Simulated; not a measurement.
```xyz
8

Ge    0.4404   -0.2466   -0.4393
O    -0.6249   -0.1180    2.4987
H    -1.2510   -0.8506    2.5244
H     1.0631   -0.3547   -1.8412
H     0.5567    1.1708    0.1181
H    -0.9851   -0.8058   -0.4394
Cl    1.6702   -1.5608    0.8040
H     0.2312   -0.5658    2.5324
```

All numbers below come from an electronic-structure code, RKS PBE0/def2-SVP.

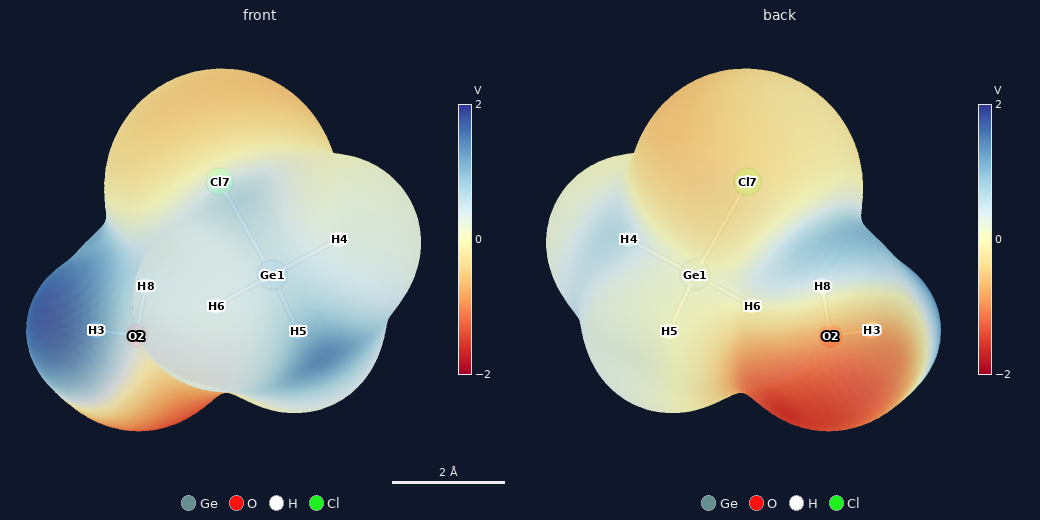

ClGeH₃···H₂O. The molecular electrostatic potential painted on the density surface at 0.001 e/bohr³, seen from the front and from behind; the colour scale runs from red (negative) to blue (positive).

**Where is the surface potential most negative and most positive?**

The most negative region (about −1.5 V) lies over O2, the most positive (about +1.8 V) over H3. O2 is a likely acceptor of a hydrogen bond.

Cost: the PBE0/def2-SVP relaxation behind this (8 atoms in its input) took 13 s (wall time) on 2 threads of Arm Neoverse V2, with a peak memory of 0.19 GiB. The host was shared with other jobs. The program was a development build.
